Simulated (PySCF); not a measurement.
**CH7AlAsN: density, localisation and related maps**

```xyz
11

C     2.0554   -0.6243   -1.2277
N     1.3660   -0.2691   -0.2489
Al    0.4987    0.2570    1.2136
As   -1.9041   -0.1401    0.2164
H     2.3221   -1.6706   -1.4115
H     2.4337    0.0864   -1.9707
H     0.1985    1.7785    1.4001
H     0.3736   -0.6576    2.4620
H    -3.1299   -0.5213   -0.5784
H    -2.6830    0.9047    0.9404
H    -1.5257    0.8592   -0.8214
```

Geometry: GFN2-xTB.

All numbers below come from CAM-B3LYP/def2-SVPD, SCF density, gas phase (PySCF 2.14.0).

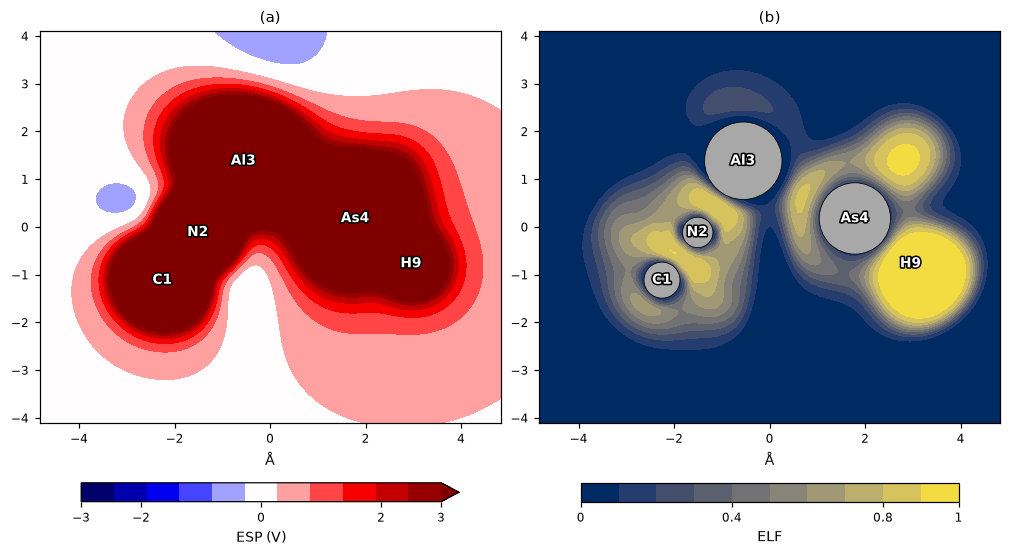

Figure 1. (a) electrostatic potential; (b) electron localisation function on the plane of atoms N2, Al3 and As4. Grey discs cover the atomic cores in the ELF map.

Q: What do the fields say about this system?

A:
- The section cuts through C, N, Al, As and H sites.
- C–N (1.25 Å): the ELF peaks at about 0.90 between the atoms (a multiple bond).
- Al–N (1.78 Å): the ELF peaks at about 0.90 in the valence shell of N, 0.7 Å from its nucleus, and is about 0.55 at the midpoint.
- Al–As (2.63 Å): the ELF peaks at about 0.80 between the atoms (a shared electron pair).
- As–H (1.51 Å): the ELF climbs to about 1 towards the hydrogen, as it does in any bond to H.
- In this plane, outside the dense part of the molecule, the potential is most negative (−0.4 V) near H8, which lies off the plane.

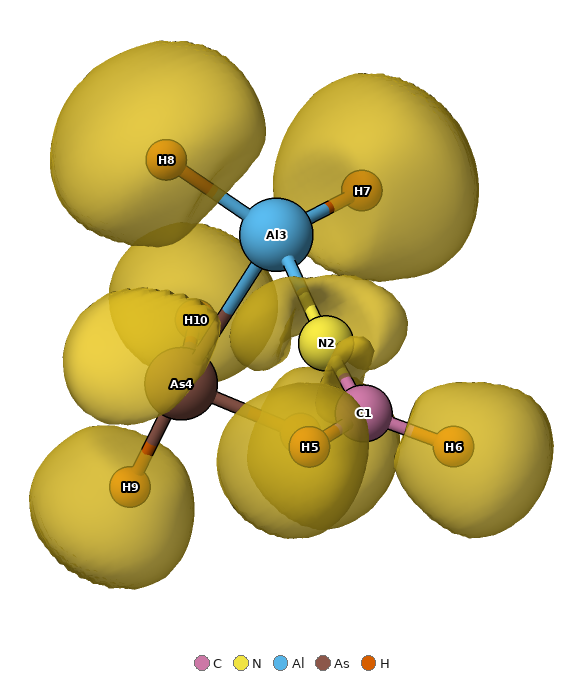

Figure 2. Isosurface of the ELF at 0.85 (yellow), seen at an oblique angle. Only the valence region is drawn (cores and ρ < 0.01 e/Å³ removed).

Q: What do the ELF domains correspond to?

A: The ELF exceeds this value in one region between bonded C–N atoms (shared pairs), seven regions around hydrogen nuclei, one lobe of the valence shell of N pointing towards Al and one lobe on As, pointing away from the bonds (lone pairs).

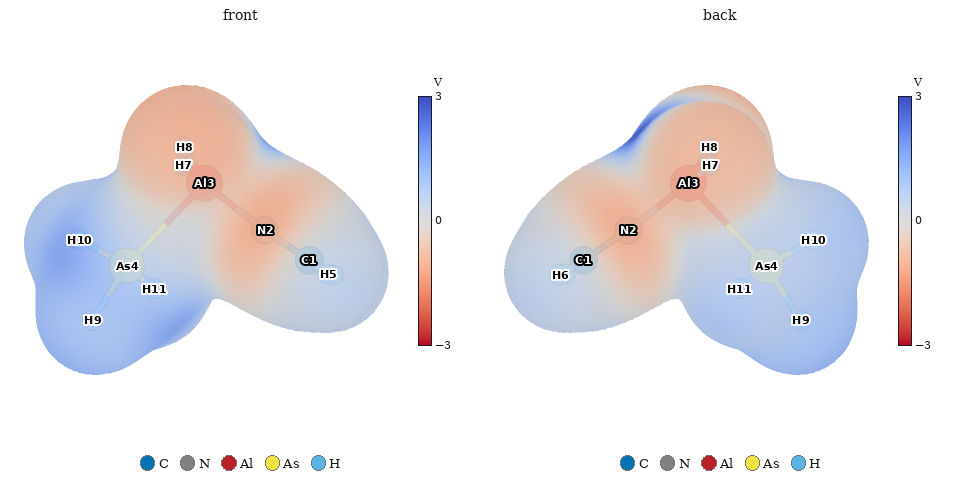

Figure 3. The molecular electrostatic potential painted on the density surface at 0.002 e/bohr³, seen from the front and from behind; red is negative and blue positive.

Q: Where is the surface potential most negative and most positive?

A: The most negative region (about −1.0 V) lies over N2 and H8, the most positive (about +2.5 V) over Al3.

Q: What dipole moment does the calculation give?

A: Its dipole moment is 2.82 D.

Timing: the TDDFT CAM-B3LYP/def2-SVPD run behind this (11 atoms in its input) took 43 s (wall time) on one thread of Arm Neoverse N1, with a peak memory of 0.68 GiB. The host was shared with other jobs.
